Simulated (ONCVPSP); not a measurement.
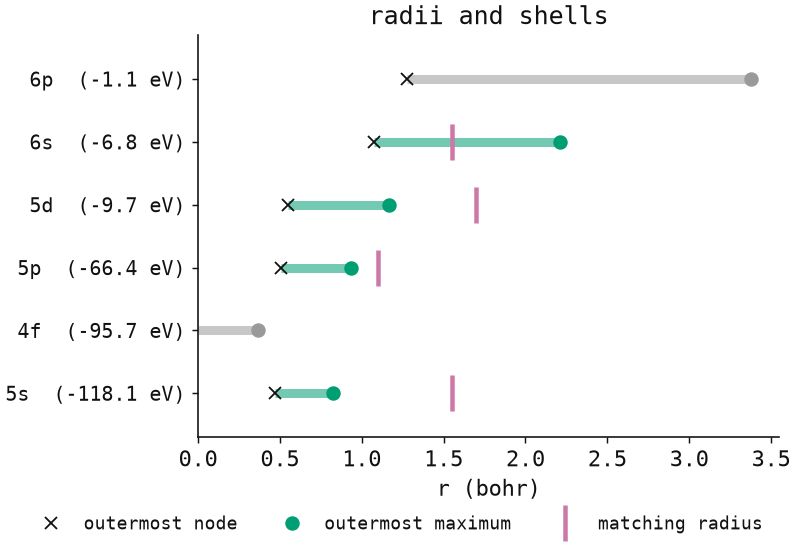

Figure 1. Outer shells of the all-electron reference atom: each bar runs from the outermost node (or the nucleus) to the outermost maximum of u(r); the tick is the radius chosen for the pseudo-wave. Shells without a tick have no pseudo-wave of their own. Levels, nodes and maxima are from ld1.x, scalar-relativistic.

- Radii against the shells: 5s: 1.55 bohr, outside the maximum; 5p: 1.10 bohr, outside the maximum; 5d: 1.70 bohr, outside the maximum; 6s: 1.55 bohr, between node and maximum.

## Pseudopotential generation, with input and output: Hg

Mercury (Hg, Z = 80), core [Kr] 4d10 4f14, reference valence 5s2 5p6 5d10 6s2, valence charge 20. Computed at this level: ONCV potential, BLYP, scalar-relativistic, made with ONCVPSP 4.0.1.

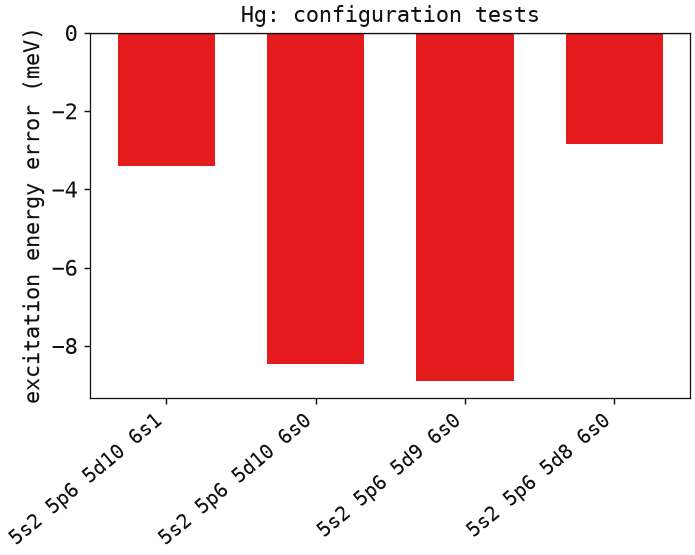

Figure 2. Errors, all-electron minus pseudo, of the energies of valence configurations relative to the unpolarised reference 5s2 5p6 5d10 6s2.

- Worst configuration: 5s2 5p6 5d9 6s0 (charge +3): the error is -8.9 meV on an all-electron energy of +65.17 eV relative to the reference, or 0.014 %.
- Errors in meV: 5s2 5p6 5d10 6s1: -3.4; 5s2 5p6 5d10 6s0: -8.5; 5s2 5p6 5d9 6s0: -8.9; 5s2 5p6 5d8 6s0: -2.8.
- Configurations within 10 meV and within 50 meV: 4 and 4 of 4. The potential isn't sound: its ghost test gives GHOST(-) flagged for s at -26.7 eV; no localised positive-energy state flagged.

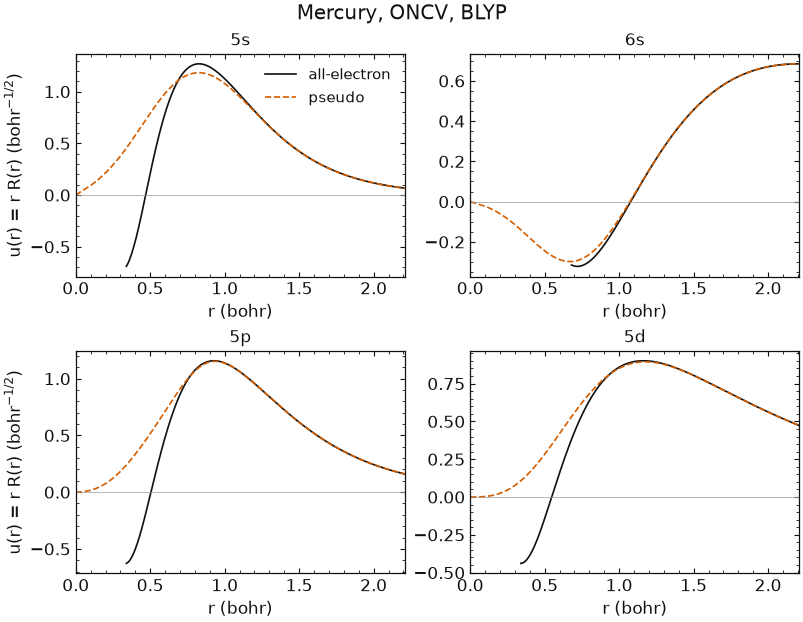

Figure 3. All-electron valence functions (solid) with their pseudo partners (dashed). The innermost oscillations of some all-electron curves aren't drawn. Reference configuration 5s2 5p6 5d10 6s2.

- Matching radii: 5s at 1.55 bohr; 6s at 1.55 bohr; 5p at 1.10 bohr; 5d at 1.70 bohr. The curves merge smoothly, so the plot gives these only roughly.
- Nodes of the pseudo-waves: 5s has no node; 6s has a node at about 1.1 bohr; 5p has no node; 5d has no node. A node in 6s is expected, since a lower shell of the same l is also in the valence and the two must stay orthogonal.

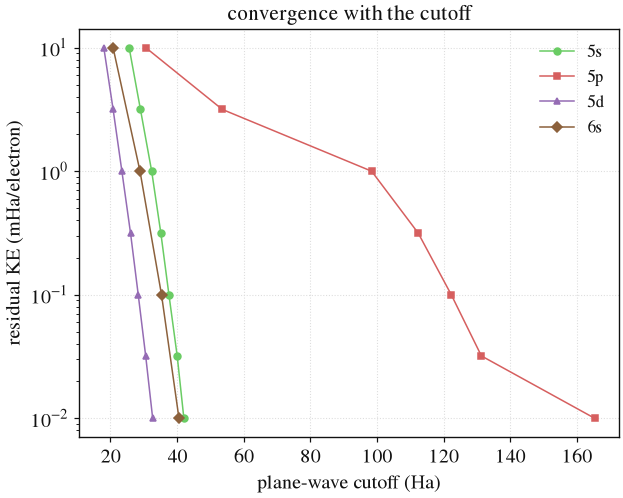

Figure 4. Residual kinetic energy of the pseudo-waves (the first of each channel, and further valence shells) beyond the plane-wave cutoff, as the generator prints it.

- Cutoffs for 1 mHa per electron: 5p: 98 Ha; 5s: 32 Ha; 6s: 29 Ha; 5d: 23 Ha.
- Cutoffs for the occupied states: 98 Ha for 1 mHa and 122 Ha for 0.1 mHa per electron. The first is set by 5p.
- Hardest wave at 1 mHa per electron: 5p, with rc = 1.10 bohr and qcut = 8 1/bohr. The optimisation minimises, but can't always remove, the kinetic energy above qcut²/2 = 32.0 Ha, and a larger rc would as a rule soften the wave at some cost in transferability.

These pictures come from the run below.

### Input
```
# ATOM AND REFERENCE CONFIGURATION
# atsym  z   nc   nv     iexc    psfile
  Hg 80.00   10    4  -106131      upf
#
#   n    l    f
    1    0    2.00
    2    0    2.00
    2    1    6.00
    3    0    2.00
    3    1    6.00
    3    2   10.00
    4    0    2.00
    4    1    6.00
    4    2   10.00
    4    3   14.00
    5    0    2.00
    5    1    6.00
    5    2   10.00
    6    0    2.00
#
# PSEUDOPOTENTIAL AND OPTIMIZATION
# lmax
    2
#
#   l,   rc,      ep,       ncon, nbas, qcut
    0    1.55    0.00    3    7   10.00
    1    1.10    0.00    4    7    8.00
    2    1.70    0.00    4    9   10.00
#
# LOCAL POTENTIAL
# lloc, lpopt,  rc(5),   dvloc0
    4    5    0.90    0.00
#
# VANDERBILT-KLEINMAN-BYLANDER PROJECTORs
# l, nproj, debl
    0    2    3.30
    1    2    0.60
    2    1    0.90
#
# MODEL CORE CHARGE
# icmod, fcfact, rcfact
    0    0.00    0.00
#
# LOG DERIVATIVE ANALYSIS
# epsh1, epsh2, depsh
   -6.00    5.00    0.04
#
# OUTPUT GRID
# rlmax, drl
    6.00    0.01
#
# TEST CONFIGURATIONS
# ncnf
    4
# nvcnf
#   n    l    f
    4
    5    0    2.00
    5    1    6.00
    5    2   10.00
    6    0    1.00
#
    4
    5    0    2.00
    5    1    6.00
    5    2   10.00
    6    0    0.00
#
    4
    5    0    2.00
    5    1    6.00
    5    2    9.00
    6    0    0.00
#
    4
    5    0    2.00
    5    1    6.00
    5    2    8.00
    6    0    0.00
#
```

Launched with:
```bash
oncvpsp.x < Hg.dat > Hg.out
```

### The program's output (extracts)
```
ONCVPSP  (Optimized Norm-Conservinng Vanderbilt PSeudopotential)
scalar-relativistic version 4.0.1

#   n    l    f        energy (Ha)
    1    0    2.00    -3.0573993E+03
    2    0    2.00    -5.4186317E+02
    2    1    6.00    -4.6718866E+02
    3    0    2.00    -1.2857456E+02
    3    1    6.00    -1.0700641E+02
    3    2   10.00    -8.4336438E+01
    4    0    2.00    -2.8257157E+01
    4    1    6.00    -2.1187864E+01
    4    2   10.00    -1.2808333E+01
    4    3   14.00    -3.5183365E+00
    5    0    2.00    -4.3410462E+00
    5    1    6.00    -2.4395352E+00
    5    2   10.00    -3.5659548E-01
    6    0    2.00    -2.4953009E-01

Reference configufation results
  iterations    26
  all-electron total energy (Ha)   -1.96237413D+04

Begin loop to  construct optimized pseudo wave functions
and semi-local pseudopoentials for all angular momenta

Calculating optimized projector #   1

 for l=   0

    Fraction of norm inside rc  0.973438
    Optimizing pswf for qcut=   9.99 a_B^-1,  ecut=  49.90 Ha
    Residual kinetic energy error=  5.21D-08 Ha

    Energy error per electron        Cutoff
         Ha          eV             Ha
         0.01000     0.27211       25.64
         0.00100     0.02721       32.41
         0.00010     0.00272       37.59
         0.00001     0.00027       42.07

Calculating optimized projector #   2

 for l=   0

    Fraction of norm inside rc  0.085213
    Optimizing pswf for qcut=   9.99 a_B^-1,  ecut=  49.90 Ha
    Residual kinetic energy error=  2.38D-08 Ha

    Energy error per electron        Cutoff
         Ha          eV             Ha
         0.01000     0.27211       20.82
         0.00100     0.02721       28.90
         0.00010     0.00272       35.36
         0.00001     0.00027       40.60

WARNING wellstate: negative energy specified for n= 6 l=  1
WARNING scattering state with energy  0.25000000
WARNING will be used for the first projector

   Wellstate for l =  1  n =  6
     eigenvalue =   0.2500
     asymptotic potential =   0.7500
     half-point radius =  3.4674

Calculating optimized projector #   1

 for l=   1

    Fraction of norm inside rc  0.614675
    Optimizing pswf for qcut=   7.99 a_B^-1,  ecut=  31.92 Ha
    Residual kinetic energy error=  7.87D-03 Ha

    Energy error per electron        Cutoff
         Ha          eV             Ha
         0.01000     0.27211       30.62
         0.00100     0.02721       98.42
         0.00010     0.00272      122.34
         0.00001     0.00027      165.41

Calculating optimized projector #   2

 for l=   1

    Fraction of norm inside rc  0.052561
    Optimizing pswf for qcut=   7.99 a_B^-1,  ecut=  31.92 Ha
    Residual kinetic energy error=  1.54D-03 Ha

    Energy error per electron        Cutoff
         Ha          eV             Ha
         0.01000     0.27211       21.58
         0.00100     0.02721       34.03
         0.00010     0.00272       87.68
         0.00001     0.00027      159.78

Calculating optimized projector #   1

 for l=   2

    Fraction of norm inside rc  0.695396
    Optimizing pswf for qcut=   9.99 a_B^-1,  ecut=  49.94 Ha
    Residual kinetic energy error=  2.83D-09 Ha

    Energy error per electron        Cutoff
         Ha          eV             Ha
         0.01000     0.27211       18.04
         0.00100     0.02721       23.46
         0.00010     0.00272       28.37
         0.00001     0.00027       32.71

Construct Vanderbilt / Kleinmman-Bylander projectors

B matrix Hermiticity error, ll=   0
   1   2    7.7769E-04

  Orthonormal projector coefficients  2.2688E+01  2.5698E+00

B matrix Hermiticity error, ll=   1
   1   2    4.9371E-04

  Orthonormal projector coefficients  2.0347E+01  3.9515E+00

Pseudoatom total energy -154.085690

Diagnostic tests using Vanderbilt-Kleinman-Bylander pseudopotentials
  1 or more projectors used as specified by nproj input data

   l    rcore       rmatch      e in        delta e   norm test  slope test

   0   1.5555572   1.6027872  -4.3410462  -0.0000044   1.0002618   1.0002349
   0   1.5555572   1.6027872  -0.2495301   0.0000113   1.0000462   1.0000023

   1   1.1061170   1.1397011  -2.4395352  -0.0000495   1.0002422   1.0002944
   1   1.1061170   1.1397011   0.2500000   0.0000017   1.0006340   1.0006340

   2   1.7015930   1.7532570  -0.3565955  -0.0000033   0.9999984   1.0000100

 Testing for bound ghosts
   n   l    E NL Schr. Eq   E Basis Diag.   E Cutoff

   1   0       -4.341051       -4.341045     79.04
       0                       -0.982522     79.04  WARNING - GHOST(-)
   2   0       -0.249519       -0.204845     79.04

   2   1       -2.439585       -2.439045    181.51

   3   2       -0.356599       -0.355313    119.06

 Testing for highly-localized positive-energy ghosts
       l    <radius>/rc     E Basis Diag.   E Cutoff

Test configuration 0

   n   l     f        eae           eps        diff
   1   0  2.0000-3057.39932698
   2   0  2.0000 -541.86317425
   2   1  6.0000 -467.18865813
   3   0  2.0000 -128.57456229
   3   1  6.0000 -107.00640551
   3   2 10.0000  -84.33643792
   4   0  2.0000  -28.25715736
   4   1  6.0000  -21.18786383
   4   2 10.0000  -12.80833298
   4   3 14.0000   -3.51833655
   5   0  2.0000   -4.34104624   -4.34105060   -4.37D-06
   5   1  6.0000   -2.43953516   -2.43958465   -4.95D-05
   5   2 10.0000   -0.35659548   -0.35659881   -3.33D-06
   6   0  2.0000   -0.24953009   -0.24951876    1.13D-05

    Total energies and differences
      AE_ref= -1.96237413D+04  AE_tst= -1.96237413D+04  dif=  0.00D+00
      PS_ref= -1.54085690D+02  PS_tst= -1.54085690D+02  dif=  5.68D-14
      PSP excitation error= -5.68D-14

Test configuration 1

   n   l     f        eae           eps        diff
   1   0  2.0000-3057.73440516
   2   0  2.0000 -542.19569185
   2   1  6.0000 -467.52122615
   3   0  2.0000 -128.90758972
   3   1  6.0000 -107.33943879
   3   2 10.0000  -84.66925585
   4   0  2.0000  -28.59056974
   4   1  6.0000  -21.52126712
   4   2 10.0000  -13.14165514
   4   3 14.0000   -3.85168891
   5   0  2.0000   -4.67529802   -4.67546471   -1.67D-04
   5   1  6.0000   -2.77472646   -2.77487223   -1.46D-04
   5   2 10.0000   -0.68718806   -0.68716009    2.80D-05
   6   0  1.0000   -0.54247298   -0.54243730    3.57D-05

    Total energies and differences
      AE_ref= -1.96237413D+04  AE_tst= -1.96233482D+04  dif=  3.93D-01
      PS_ref= -1.54085690D+02  PS_tst= -1.53692485D+02  dif=  3.93D-01
      PSP excitation error= -1.25D-04

Test configuration 2

   n   l     f        eae           eps        diff
   1   0  2.0000-3058.11101886
   2   0  2.0000 -542.56880496
   2   1  6.0000 -467.89441733
   3   0  2.0000 -129.28108510
   3   1  6.0000 -107.71294056
   3   2 10.0000  -85.04251097
   4   0  2.0000  -28.96434565
   4   1  6.0000  -21.89500430
   4   2 10.0000  -13.51525479
   4   3 14.0000   -4.22523677
   5   0  2.0000   -5.04896614   -5.04932368   -3.58D-04
   5   1  6.0000   -3.14879507   -3.14901693   -2.22D-04
   5   2 10.0000   -1.05342072   -1.05330840    1.12D-04

    Total energies and differences
      AE_ref= -1.96237413D+04  AE_tst= -1.96226473D+04  dif=  1.09D+00
      PS_ref= -1.54085690D+02  PS_tst= -1.52991369D+02  dif=  1.09D+00
      PSP excitation error= -3.11D-04

Test configuration 3

   n   l     f        eae           eps        diff
   1   0  2.0000-3058.67502026
   2   0  2.0000 -543.13457513
   2   1  6.0000 -468.46019385
   3   0  2.0000 -129.84438116
   3   1  6.0000 -108.27621996
   3   2 10.0000  -85.60626700
   4   0  2.0000  -29.52581511
   4   1  6.0000  -22.45630796
   4   2 10.0000  -14.07643406
   4   3 14.0000   -4.78567192
   5   0  2.0000   -5.59959569   -5.59935888    2.37D-04
   5   1  6.0000   -3.68987789   -3.68940617    4.72D-04
   5   2  9.0000   -1.55581066   -1.55528642    5.24D-04

    Total energies and differences
      AE_ref= -1.96237413D+04  AE_tst= -1.96213465D+04  dif=  2.39D+00
      PS_ref= -1.54085690D+02  PS_tst= -1.51690571D+02  dif=  2.40D+00
      PSP excitation error= -3.27D-04

Test configuration 4

   n   l     f        eae           eps        diff
   1   0  2.0000-3059.29270729
   2   0  2.0000 -543.75433880
   2   1  6.0000 -469.08001676
   3   0  2.0000 -130.46000642
   3   1  6.0000 -108.89182117
   3   2 10.0000  -86.22260939
   4   0  2.0000  -30.13828257
   4   1  6.0000  -23.06847350
   4   2 10.0000  -14.68834261
   4   3 14.0000   -5.39638160
   5   0  2.0000   -6.19532950   -6.19465212    6.77D-04
   5   1  6.0000   -4.27320309   -4.27192416    1.28D-03
   5   2  8.0000   -2.09700053   -2.09599168    1.01D-03

    Total energies and differences
      AE_ref= -1.96237413D+04  AE_tst= -1.96195236D+04  dif=  4.22D+00
      PS_ref= -1.54085690D+02  PS_tst= -1.49867914D+02  dif=  4.22D+00
      PSP excitation error= -1.04D-04
```

### Key numbers

- outcome: generated, with a ghost state
- cutoffs needed: 98 Ha and 122 Ha (the cutoffs at which the residual kinetic energy of the hardest occupied pseudo-wave falls to 1 and 0.1 mHa per electron)
- ghost test: GHOST(-) flagged for s at -26.7 eV; no localised positive-energy state flagged
- largest excitation error: -8.9 meV (all-electron minus pseudo) for 5s2 5p6 5d9 6s0, out of 4 test configurations
- range over which the phases arctan(r R′/R) at the test radius agree within 0.05 rad (a looser test near the poles than one of phase shifts): p: over the whole range computed; d: up to about 2.4 Ha; s: not judged, the stored energies step over a narrow level; f: not judged, local potential alone
- hardware: 1 CPU thread, shared host
- wall time: 5.4 s

### Notes

The potential has a bound ghost state, so it can't be used as it stands. Warnings of the program, in the generation or the tests: wellstate: negative energy specified for n= 6 l= 1.
